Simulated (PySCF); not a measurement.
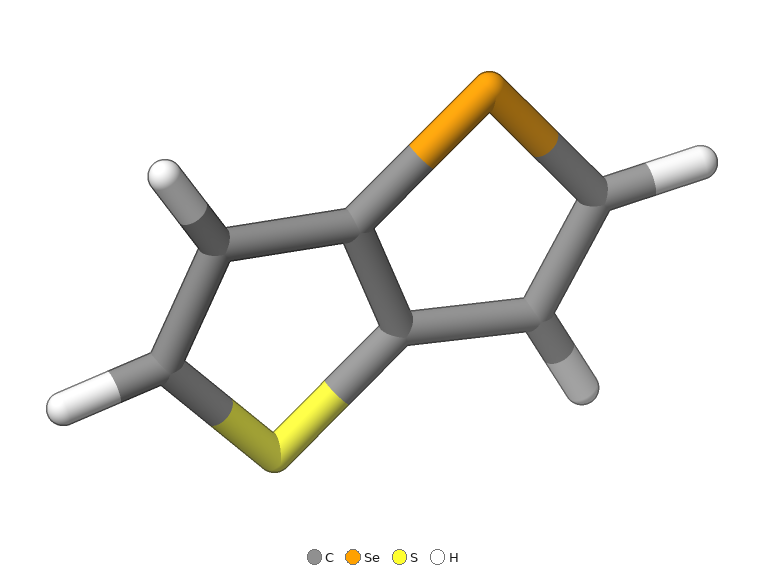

Computed geometry: GFN2-xTB optimisation. No frequency run is at hand to confirm it as a minimum. Properties computed with CAM-B3LYP/def2-SVPD, gas phase (PySCF 2.14.0). Excitations: vertical, linear response.

What does the calculation give?

The species is C6H4SSe (`c1cc2[se]ccc2s1`).
- dipole moment: 0.15 D
- HOMO energy (Kohn–Sham orbital): −7.47 eV
- LUMO energy (Kohn–Sham orbital): 0.03 eV
- HOMO–LUMO gap: 7.50 eV
- mean static polarisability: 109.0 bohr³
- lowest vertical singlet excitation: 4.84 eV
- its oscillator strength: 0.261

The geometry is semi-empirical. Around Se such bond lengths and angles can be off by a tenth of an ångström or more and by several degrees, and values that hang on the shape move with them.

Cost: the TDDFT CAM-B3LYP/def2-SVPD run behind this (12 atoms in its input) needed 56 s (wall time) on one thread (processor not recorded).
